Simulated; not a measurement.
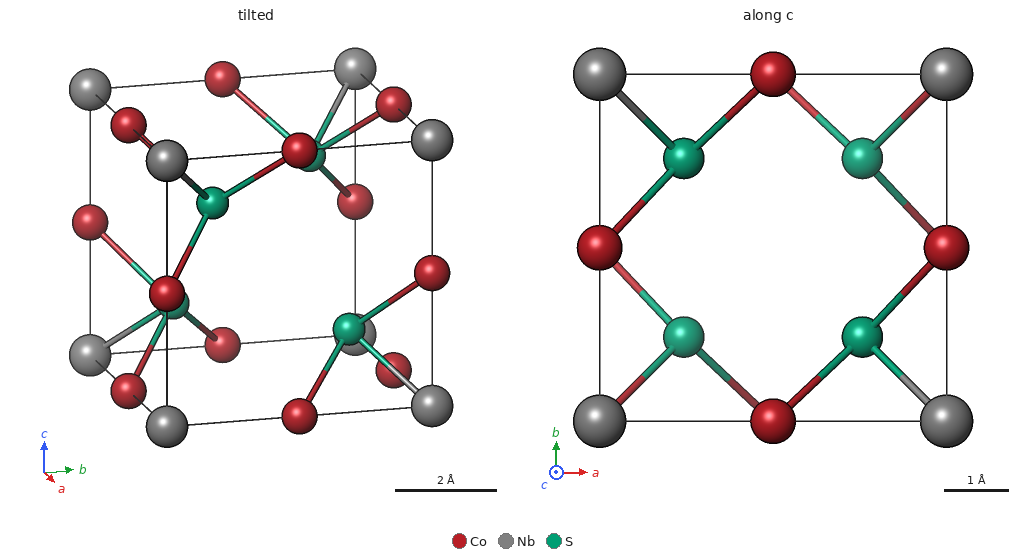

Crystal structure, ball-and-stick style, seen slightly off an axis and along the c axis. The parallelepiped is the conventional unit cell. Cell: a = 5.47 Å, b = 5.47 Å, c = 5.47 Å, α = 90.00°, β = 90.00°, γ = 90.00°.

The picture shows a generated cell, made by putting these elements into a known structure type (the compound may or may not exist in this form); the geometry isn't optimised. A calculation with the program used it as input.

Q: Characterise what is shown.

A: The formula is NbCo₃S₄. The lattice is primitive cubic and the space group P-43m (No. 215). With Z = 1, the cell contains 1 Nb, 3 Co, 4 S. The coordination shell of Co holds four S in a tetrahedral arrangement at about 2.3 Å. The neighbours of Nb are four S in a tetrahedral arrangement at about 2.3 Å. Each S is bonded to three Co and one Nb (about 2.3 Å to Co, 2.3 Å to Nb). Not all metal-metal contacts are counted. The bonds build a three-dimensional framework.

Setup: DFT, PAW plane waves, r2SCAN; an energy cutoff of 500 eV, the zone sampled with 6×6×6 points, Fermi-Dirac smearing of 0.052 eV, no spin polarisation (a spin-restricted run, not always the ground state).

Q: How large a gap does the method give, if there is one?

A: A metal: bands cross the Fermi level.

Q: What does a Bader analysis give?

A: Nb +1.55 e; Co +0.52 e; S -0.78 e.

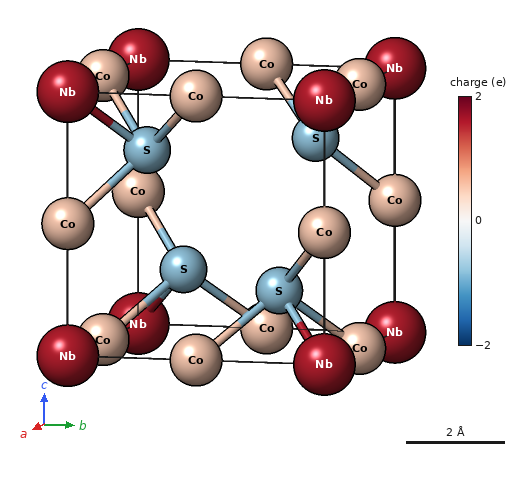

The atoms coloured by those charges. The run's cell of 8 atoms is drawn.

Q: Does this geometry sit at a stationary point of the energy?

A: No. The largest force is 0.13 eV/Å, on S. The pressure is -6.5 GPa, so the cell would contract.

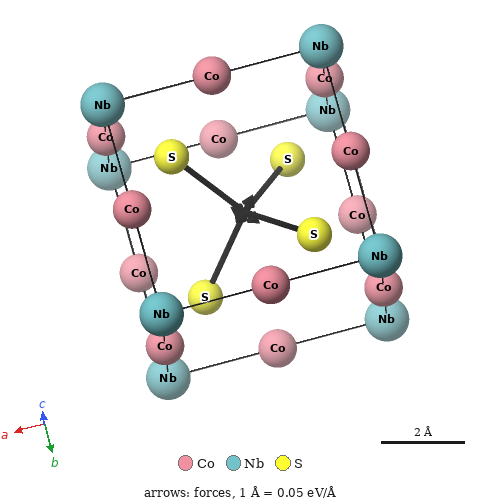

The forces as arrows. The run's cell of 8 atoms is drawn.

Run time: the run behind this (8 atoms in its input) took 2.3 min of wall time on one thread (processor not recorded). The program was a development build.
